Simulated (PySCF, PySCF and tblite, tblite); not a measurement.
# C₇H₃NOS: conformers and averaged spectra

Which conformers does C₇H₃NOS (`C#Cc1cc(O)sc1C#N`) populate, and what do their averaged NMR parameters look like?

Programs: PySCF 2.14.0 with density-fitted response routines of our own, and tblite 0.8.0. All values are computed, except where a source is named. Atoms count from 0 throughout.

## Step 1: The molecule as given

13 atoms, charge 0, multiplicity 1; geometry from: MMFF94s geometry.

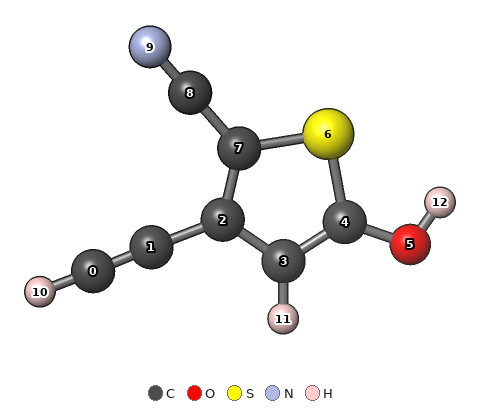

The starting geometry (carbon dark grey, oxygen red, sulfur yellow, nitrogen light blue, hydrogen pink), atoms numbered.

## Step 2: GFN2-xTB relaxation, conformer 1

The job: settings as JSON, then the geometry in Å.

```
{"job": {"xc": "GFN2-xTB", "basis": "xTB", "kind": "relax"}, "charge": 0, "multiplicity": 1}
C     -2.885400    -1.120400     0.050100
C     -1.771700    -0.700600     0.021300
C     -0.414000    -0.214300     0.010600
C      0.729900    -1.041300     0.013600
C      1.899200    -0.329000     0.000700
O      3.136500    -0.796200    -0.005500
S      1.611400     1.353400    -0.055200
C     -0.082800     1.133000    -0.028400
C     -0.999300     2.221900    -0.055400
N     -1.747500     3.119000    -0.071600
H     -3.898900    -1.481300     0.066800
H      0.706900    -2.134800     0.054200
H      3.711400    -0.009000    -0.019000
```

The run is started by

```bash
> OMP_NUM_THREADS=1 python ens_run.py task.json out
```

The driver reads the study from task.json and runs its stages one after another.

The program printed:

```text
step      E/eV     max force
  0    -724.36793    2.481
  1    -724.28399    5.496
  2    -724.48505    1.245
  3    -724.46758    2.738
  4    -724.50860    0.448
  5    -724.51526    0.290
  6    -724.52193    0.237
  7    -724.52956    0.155
  8    -724.53117    0.137
  9    -724.53403    0.132
 10    -724.53550    0.123
 11    -724.53672    0.088
 12    -724.53756    0.088
 13    -724.53819    0.068
 14    -724.53862    0.056
 15    -724.53891    0.040
 16    -724.53912    0.049
 17    -724.53929    0.053
 18    -724.53944    0.036
 19    -724.53944    0.036
 20    -724.53950    0.032
 21    -724.53952    0.094
 22    -724.53961    0.026
 23    -724.53965    0.034
 24    -724.53972    0.055
 25    -724.53976    0.074
 26    -724.53982    0.027
 27    -724.53988    0.029
 28    -724.53996    0.053
 29    -724.54003    0.046
 30    -724.54008    0.022
 31    -724.54010    0.014
 32    -724.54013    0.025
 33    -724.54014    0.019
 34    -724.54015    0.008
 35    -724.54016    0.008
 36    -724.54017    0.013
 37    -724.54017    0.011
 38    -724.54017    0.004
```

The energy fell by 0.172 eV, and the atoms moved 0.05 Å (root mean square).

GFN2-xTB relaxation, conformer 2:

The job: settings as JSON, then the geometry in Å.

```
{"job": {"xc": "GFN2-xTB", "basis": "xTB", "kind": "relax"}, "charge": 0, "multiplicity": 1}
C     -2.244600    -1.764800    -0.946500
C     -1.374600    -1.041400    -0.571000
C     -0.309100    -0.192800    -0.098200
C      1.068200    -0.500400    -0.221300
C      1.876100     0.478900     0.311500
O      3.198600     0.524400     0.368000
S      0.960300     1.785600     0.914300
C     -0.516300     1.041300     0.503000
C     -1.783100     1.643400     0.759500
N     -2.822800     2.137600     0.971900
H     -3.045900    -2.393800    -1.286000
H      1.444200    -1.425300    -0.651100
H      3.544500    -0.292200    -0.013100
```

The program printed:

```text
step      E/eV     max force
  0    -724.36224    2.758
  1    -724.27475    6.321
  2    -724.47883    1.226
  3    -724.46234    2.794
  4    -724.50036    0.605
  5    -724.50521    0.312
  6    -724.50907    0.158
  7    -724.51155    0.069
  8    -724.51179    0.058
  9    -724.51204    0.052
 10    -724.51228    0.051
 11    -724.51255    0.046
 12    -724.51269    0.042
 13    -724.51278    0.037
 14    -724.51278    0.037
 15    -724.51281    0.034
 16    -724.51287    0.066
 17    -724.51292    0.028
 18    -724.51294    0.017
 19    -724.51295    0.027
 20    -724.51298    0.044
 21    -724.51299    0.014
 22    -724.51300    0.010
 23    -724.51301    0.012
 24    -724.51302    0.009
 25    -724.51302    0.007
 26    -724.51303    0.002
```

Gain 0.151 eV; displacement 0.03 Å root mean square.

## Step 3: Shieldings, conformer 1: PBE0/pcSseg-1 in cyclohexane

The job: settings as JSON, then the geometry in Å.

```
{"job": {"xc": "PBE0", "basis": "pcSseg-1", "solvent": "cyclohexane", "kind": "nmr", "pop": true}, "charge": 0, "multiplicity": 1}
C     -2.871213    -1.114793     0.048041
C     -1.745627    -0.696750     0.028524
C     -0.427362    -0.206268     0.006260
C      0.726230    -1.025730     0.020811
C      1.881203    -0.303173    -0.005855
O      3.121404    -0.811537    -0.000091
S      1.592635     1.413951    -0.050331
C     -0.129362     1.142823    -0.031845
C     -1.025210     2.208094    -0.054169
N     -1.761525     3.089738    -0.072390
H     -3.854114    -1.480180     0.065098
H      0.698126    -2.098461     0.049843
H      3.790429    -0.117226    -0.021624
```

The program printed:

```text
coarse grid: 13240 points
cycle   1  E = -795.7731623494  dE =  2.123e+00  |g| = 7.141e-01  |ddm| = 4.278e+00
cycle   2  E = -795.5677234206  dE =  2.054e-01  |g| = 1.216e+00  |ddm| = 1.947e+00
cycle   3  E = -795.8697258920  dE = -3.020e-01  |g| = 2.366e-01  |ddm| = 1.345e+00
cycle   4  E = -795.8807133549  dE = -1.099e-02  |g| = 9.448e-02  |ddm| = 2.639e-01
cycle   5  E = -795.8826060405  dE = -1.893e-03  |g| = 2.346e-02  |ddm| = 9.329e-02
cycle   6  E = -795.8827054145  dE = -9.937e-05  |g| = 1.103e-02  |ddm| = 2.685e-02
cycle   7  E = -795.8827336835  dE = -2.827e-05  |g| = 2.716e-03  |ddm| = 1.018e-02
cycle   8  E = -795.8827353171  dE = -1.634e-06  |g| = 7.636e-04  |ddm| = 2.997e-03
final grid: 128520 points
cycle   9  E = -795.9544854978  dE = -2.456e-05  |g| = 9.675e-03  |ddm| = 7.966e-02
cycle  10  E = -795.9544597910  dE =  2.571e-05  |g| = 1.423e-02  |ddm| = 2.430e-02
cycle  11  E = -795.9545061251  dE = -4.633e-05  |g| = 2.107e-03  |ddm| = 1.550e-02
cycle  12  E = -795.9545071705  dE = -1.045e-06  |g| = 5.051e-04  |ddm| = 2.061e-03
cycle  13  E = -795.9545072232  dE = -5.275e-08  |g| = 2.005e-04  |ddm| = 5.011e-04
cycle  14  E = -795.9545072315  dE = -8.273e-09  |g| = 7.766e-05  |ddm| = 2.150e-04
cycle  15  E = -795.9545072327  dE = -1.165e-09  |g| = 2.824e-05  |ddm| = 8.940e-05
cycle  16  E = -795.9545072328  dE = -1.755e-10  |g| = 6.337e-06  |ddm| = 3.128e-05
converged SCF energy = -795.9545072328

GIAO shielding tensors (ppm)
atom      isotropic    diamagn.    paramagn.     s11        s22        s33       span
  0 C       89.903     259.883    -169.980     27.163     44.005    198.539    171.376
  1 C      106.019     242.882    -136.863      8.600      9.660    299.796    291.195
  2 C       49.021     252.450    -203.428    -29.131     34.123    142.072    171.203
  3 C       72.254     246.100    -173.846     20.711     55.346    140.704    119.993
  4 C       11.701     260.038    -248.337    -54.919      5.374     84.648    139.568
  5 O      208.916     382.349    -173.434    125.358    236.045    265.345    139.986
  6 S      278.405    1054.811    -776.406    156.283    324.137    354.796    198.512
  7 C       80.559     260.162    -179.603      2.351    106.197    133.130    130.779
  8 C       67.373     256.860    -189.488    -45.719    -43.580    291.416    337.134
  9 N      -53.591     342.042    -395.633   -230.117   -140.268    209.613    439.730
 10 H       28.301      33.908      -5.607     24.041     24.710     36.151     12.111
 11 H       25.117      29.737      -4.620     21.420     26.634     27.297      5.877
 12 H       26.104      28.567      -2.462     18.009     25.016     35.288     17.279
```

It took 30 s on 1 thread of Arm Neoverse V2, shared host.

In short: HOMO -6.87 eV, LUMO -2.01 eV; dipole 5.26 D.

## Step 4: Shieldings, conformer 2: PBE0/pcSseg-1 in cyclohexane

The job: settings as JSON, then the geometry in Å.

```
{"job": {"xc": "PBE0", "basis": "pcSseg-1", "solvent": "cyclohexane", "kind": "nmr", "pop": false}, "charge": 0, "multiplicity": 1}
C     -2.242067    -1.753739    -0.942999
C     -1.365297    -1.030352    -0.555286
C     -0.326253    -0.195288    -0.106085
C      1.050226    -0.511246    -0.215843
C      1.848582     0.466498     0.296286
O      3.191831     0.516905     0.368366
S      0.959013     1.809847     0.931471
C     -0.540899     1.030632     0.494472
C     -1.771412     1.630292     0.752170
N     -2.788889     2.119984     0.963003
H     -3.014358    -2.378918    -1.278881
H      1.413359    -1.423429    -0.655568
H      3.581775    -0.280699    -0.009954
```

The program printed:

```text
coarse grid: 13240 points
cycle   1  E = -795.7781414561  dE =  2.112e+00  |g| = 7.023e-01  |ddm| = 4.249e+00
cycle   2  E = -795.5870044356  dE =  1.911e-01  |g| = 1.184e+00  |ddm| = 1.988e+00
cycle   3  E = -795.8699500074  dE = -2.829e-01  |g| = 2.430e-01  |ddm| = 1.362e+00
cycle   4  E = -795.8817416792  dE = -1.179e-02  |g| = 9.164e-02  |ddm| = 2.607e-01
cycle   5  E = -795.8834968954  dE = -1.755e-03  |g| = 2.323e-02  |ddm| = 8.904e-02
cycle   6  E = -795.8835948034  dE = -9.791e-05  |g| = 1.103e-02  |ddm| = 2.693e-02
cycle   7  E = -795.8836230817  dE = -2.828e-05  |g| = 2.695e-03  |ddm| = 1.036e-02
cycle   8  E = -795.8836246515  dE = -1.570e-06  |g| = 8.217e-04  |ddm| = 3.212e-03
final grid: 128520 points
cycle   9  E = -795.9558856362  dE = -2.122e-05  |g| = 1.007e-02  |ddm| = 7.408e-02
cycle  10  E = -795.9558532514  dE =  3.238e-05  |g| = 1.544e-02  |ddm| = 2.701e-02
cycle  11  E = -795.9559078560  dE = -5.460e-05  |g| = 2.220e-03  |ddm| = 1.763e-02
cycle  12  E = -795.9559090023  dE = -1.146e-06  |g| = 5.252e-04  |ddm| = 2.149e-03
cycle  13  E = -795.9559090596  dE = -5.731e-08  |g| = 2.037e-04  |ddm| = 5.379e-04
cycle  14  E = -795.9559090681  dE = -8.522e-09  |g| = 8.108e-05  |ddm| = 2.201e-04
cycle  15  E = -795.9559090694  dE = -1.282e-09  |g| = 2.780e-05  |ddm| = 9.222e-05
cycle  16  E = -795.9559090696  dE = -1.737e-10  |g| = 6.749e-06  |ddm| = 3.061e-05
converged SCF energy = -795.9559090696

GIAO shielding tensors (ppm)
atom      isotropic    diamagn.    paramagn.     s11        s22        s33       span
  0 C       90.107     260.114    -170.007     27.094     44.569    198.659    171.565
  1 C      106.241     243.576    -137.334      8.870      9.985    299.870    291.000
  2 C       50.234     252.294    -202.060    -29.692     37.017    143.376    173.069
  3 C       73.343     251.314    -177.970     21.923     62.953    135.153    113.230
  4 C        9.248     259.021    -249.773    -58.073      4.723     81.094    139.166
  5 O      211.149     383.389    -172.241    138.005    227.970    267.471    129.466
  6 S      280.678    1052.730    -772.052    171.087    298.072    372.876    201.790
  7 C       77.673     260.774    -183.101     -3.933    102.734    134.218    138.151
  8 C       67.077     256.692    -189.615    -46.299    -44.109    291.639    337.938
  9 N      -54.469     341.962    -396.432   -229.137   -142.297    208.026    437.163
 10 H       28.313      34.077      -5.764     24.049     24.732     36.159     12.110
 11 H       25.325      31.397      -6.072     21.744     26.946     27.286      5.542
 12 H       26.160      29.769      -3.609     18.183     24.289     36.010     17.827
```

It took 28 s on 1 thread of Arm Neoverse V2, shared host.

In short: HOMO -6.87 eV, LUMO -2.00 eV; dipole 6.75 D.

## Step 5: The ensemble: properties at PBE0/pcSseg-1 in cyclohexane

The job: settings as JSON, then the geometry in Å.

```
{"job": {"study": "conf", "smiles": "C#Cc1cc(O)sc1C#N", "search": {"seed": 8132, "n_embed": 60, "ff_keep": 14, "window": 3.0, "nmax": 10, "temps": [200, 250, 298.15, 350, 400], "t_ref": 298.15, "order": 0.0005}, "level": {"nmr": {"xc": "PBE0", "basis": "pcSseg-1", "solvent": "cyclohexane"}}, "kind": "conf"}, "charge": 0, "multiplicity": 1}
C     -2.242067    -1.753739    -0.942999
C     -1.365297    -1.030352    -0.555286
C     -0.326253    -0.195288    -0.106085
C      1.050226    -0.511246    -0.215843
C      1.848582     0.466498     0.296286
O      3.191831     0.516905     0.368366
S      0.959013     1.809847     0.931471
C     -0.540899     1.030632     0.494472
C     -1.771412     1.630292     0.752170
N     -2.788889     2.119984     0.963003
H     -3.014358    -2.378918    -1.278881
H      1.413359    -1.423429    -0.655568
H      3.581775    -0.280699    -0.009954
```

The program printed:

```text
conformer  sym    E(xTB)   E(DFT)   G(298.15 K)  weight  dipole/D
    1     Cs      0.000    0.873    0.818   0.2009    5.258
    2     Cs      0.626    0.000    0.000   0.7991    6.748

mean shielding (ppm) by class
class atoms           200 K      250 K   298.15 K      350 K      400 K
  0 C  0             90.085     90.074     90.066     90.058     90.052
  1 C  1            106.217    106.206    106.197    106.188    106.182
  2 C  2             50.101      50.04      49.99     49.945      49.91
  3 C  3             73.224     73.169     73.124     73.084     73.052
  4 C  4              9.517      9.639      9.741      9.832      9.904
  5 O  5            210.904    210.792      210.7    210.617    210.552
  6 S  6            280.429    280.315    280.222    280.138    280.071
  7 C  7              77.99     78.134     78.253      78.36     78.445
  8 C  8             67.109     67.124     67.136     67.147     67.156
  9 N  9            -54.373    -54.329    -54.293     -54.26    -54.235
 10 H  10            28.312     28.311     28.311      28.31      28.31
 11 H  11            25.303     25.292     25.283     25.276      25.27
 12 H  12            26.154     26.151     26.149     26.147     26.145
```

The search (ETKDG and KDG, MMFF94s, GFN2-xTB) embedded 60 structures, kept 2 distinct ones after the force field and 2 after xTB; 2 within 3.0 kcal/mol were carried on. Energies: PBE0/pcSseg-1 in cyclohexane with D3(BJ).

The conformers at 298 K:

| no. | group | mirror pair | ΔE xTB | ΔE DFT | ΔG | weight (%) | μ (D) | S6–C4–O5–H12 (°) | A, B, C (GHz) |
| --- | --- | --- | --- | --- | --- | --- | --- | --- | --- |
| 1 | Cs | no | 0.00 | 0.87 | 0.82 | 20.1 | 5.26 | 0 | 1.81, 0.99, 0.64 |
| 2 | Cs | no | 0.63 | 0.00 | 0.00 | 79.9 | 6.75 | 180 | 1.81, 0.99, 0.64 |

Energies in kcal/mol. ΔG holds xTB vibrations and rotation, symmetry numbers and mirror pairs.

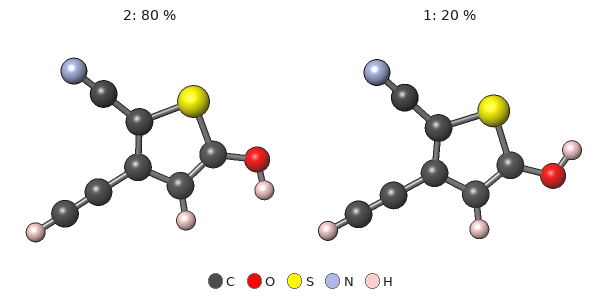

Conformers, most populated first.

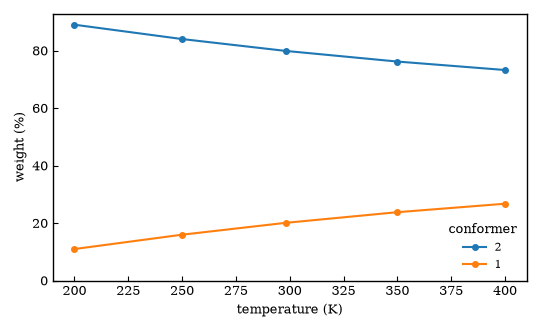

Weights against temperature.

How the weights hang on the way they are made:

| scheme | 2 | 1 | mean μ (D) |
| --- | --- | --- | --- |
| DFT free energy | 80 | 20 | 6.45 |
| DFT energy, symmetry counted | 81 | 19 | 6.47 |
| DFT energy alone | 81 | 19 | 6.47 |
| xTB energy, symmetry counted | 26 | 74 | 5.64 |
| xTB free energy | 24 | 76 | 5.62 |
| lowest conformer only | 100 | 0 | 6.75 |
| equal weights | 50 | 50 | 6.00 |
| conformers found from three starts alone | 100 | 0 | 6.75 |

Shifts against references run at the same level (¹⁷O H2O 339.7, ¹³C TMS 187.3, ¹H TMS 31.71, ¹⁵N NH3 268.9 ppm of shielding), by class of atoms, at 298 K:

```csv
atoms,environment,no. 2,no. 1,average
C4,aromatic carbon bearing oxygen,178.0,175.6,177.5
C2,substituted aromatic carbon,137.0,138.3,137.3
C8,nitrile carbon,120.2,119.9,120.1
C3,aromatic CH,113.9,115.0,114.2
C7,substituted aromatic carbon next to the ring sulfur,109.6,106.7,109.0
C0,terminal alkyne carbon,97.2,97.4,97.2
C1,alkyne carbon,81.0,81.3,81.1
H11,hydrogen on an aromatic CH,6.38,6.59,6.42
H12,hydrogen on a phenol-type oxygen,5.55,5.60,5.56
H10,hydrogen on a terminal alkyne carbon,3.39,3.41,3.39
O5,phenol-type oxygen,128.5,130.7,129.0
S6,aromatic ring sulfur,281 (σ),278 (σ),280 (σ)
N9,nitrile nitrogen,323.4,322.5,323.2
```

Effective distances for nuclear Overhauser effects, ⟨r⁻⁶⟩^(−1/6) over all pairs of two classes (Å): H11···H12 2.62.

## Step 6: Shieldings, conformer 1: PBE0/pcSseg-1

The job: settings as JSON, then the geometry in Å.

```
{"job": {"xc": "PBE0", "basis": "pcSseg-1", "solvent": "cyclohexane", "scf": {"max_cycle": 61}, "kind": "nmr", "pop": false}, "charge": 0, "multiplicity": 2}
C     -2.871213    -1.114793     0.048041
C     -1.745627    -0.696750     0.028524
C     -0.427362    -0.206268     0.006260
C      0.726230    -1.025730     0.020811
C      1.881203    -0.303173    -0.005855
O      3.121404    -0.811537    -0.000091
S      1.592635     1.413951    -0.050331
C     -0.129362     1.142823    -0.031845
C     -1.025210     2.208094    -0.054169
N     -1.761525     3.089738    -0.072390
H     -3.854114    -1.480180     0.065098
H      0.698126    -2.098461     0.049843
H      3.790429    -0.117226    -0.021624
```

The program printed:

```text
RuntimeError: Electron number 76 and spin 1 are not consistent
Note mol.spin = 2S = Nalpha - Nbeta, not 2S+1
```

Hardware: 1 thread of Arm Neoverse V2, shared host.

Diagnosis: Charge and multiplicity don't fit the number of electrons: an even count needs an odd multiplicity, and the reverse. Cure: mend the charge or the multiplicity.

## Step 7: Shieldings, conformer 2: PBE0/pcSseg-1

The job: settings as JSON, then the geometry in Å.

```
{"job": {"xc": "PBE0", "basis": "pcSseg-1", "solvent": "cyclohexane", "scf": {"max_cycle": 61}, "kind": "nmr", "pop": false}, "charge": 0, "multiplicity": 2}
C     -2.242067    -1.753739    -0.942999
C     -1.365297    -1.030352    -0.555286
C     -0.326253    -0.195288    -0.106085
C      1.050226    -0.511246    -0.215843
C      1.848582     0.466498     0.296286
O      3.191831     0.516905     0.368366
S      0.959013     1.809847     0.931471
C     -0.540899     1.030632     0.494472
C     -1.771412     1.630292     0.752170
N     -2.788889     2.119984     0.963003
H     -3.014358    -2.378918    -1.278881
H      1.413359    -1.423429    -0.655568
H      3.581775    -0.280699    -0.009954
```

The program printed:

```text
RuntimeError: Electron number 76 and spin 1 are not consistent
Note mol.spin = 2S = Nalpha - Nbeta, not 2S+1
```

Hardware: 1 thread of Arm Neoverse V2, shared host.

Why it failed: Charge and multiplicity don't fit the number of electrons: an even count needs an odd multiplicity, and the reverse. Cure: mend the charge or the multiplicity.

## Step 8: Boltzmann average: properties at PBE0/pcSseg-1 in cyclohexane (faulty)

The job: settings as JSON, then the geometry in Å.

```
{"job": {"study": "conf", "smiles": "C#Cc1cc(O)sc1C#N", "search": {"seed": 8132, "n_embed": 60, "ff_keep": 14, "window": 3.0, "nmax": 10, "temps": [200, 250, 298.15, 350, 400], "t_ref": 298.15, "order": 0.0005}, "level": {"nmr": {"xc": "PBE0", "basis": "pcSseg-1", "solvent": "cyclohexane", "scf": {"max_cycle": 61}}, "alter": {"mult": 2}, "change": "wrong multiplicity", "top": 3}, "kind": "conf"}, "charge": 0, "multiplicity": 2}
C     -2.871213    -1.114793     0.048041
C     -1.745627    -0.696750     0.028524
C     -0.427362    -0.206268     0.006260
C      0.726230    -1.025730     0.020811
C      1.881203    -0.303173    -0.005855
O      3.121404    -0.811537    -0.000091
S      1.592635     1.413951    -0.050331
C     -0.129362     1.142823    -0.031845
C     -1.025210     2.208094    -0.054169
N     -1.761525     3.089738    -0.072390
H     -3.854114    -1.480180     0.065098
H      0.698126    -2.098461     0.049843
H      3.790429    -0.117226    -0.021624
```

The program printed:

```text
no average
```

Wall time 0.09 s (1 thread of Arm Neoverse V2, shared host). This counts the runs that the step sums up.

No conformer has a converged result at this level, so there is no average. The input was wrong on purpose: wrong multiplicity.

## Step 9: Outcome

| quantity | value |
| --- | --- |
| conformers | 2; the first in weight is no. 2 (Cs), 80 % at 298 K |
| root-mean-square dipole | 6.48 D |
| averaged ¹³C shifts (PBE0/pcSseg-1 in cyclohexane) | 177.5, 137.3, 120.1, 114.2, 109.0, 97.2, 81.1 ppm |
| averaged ¹H shifts (PBE0/pcSseg-1 in cyclohexane) | 6.42, 5.56, 3.39 ppm |
| stages that failed or stayed incomplete | 3 |

**Reading.** At 298 K conformer 2 holds 80 % of the ensemble (89 % at 200 K, 73 % at 400 K). xTB puts no. 1 lowest, DFT no. 2. Among conformers over 5 %, C7 differs by 2.9 ppm, while the average moves by 0.5 ppm from 200 to 400 K. Protons on O, N, S or Se exchange and bind to solvent, so their values hold for the lone molecule only.
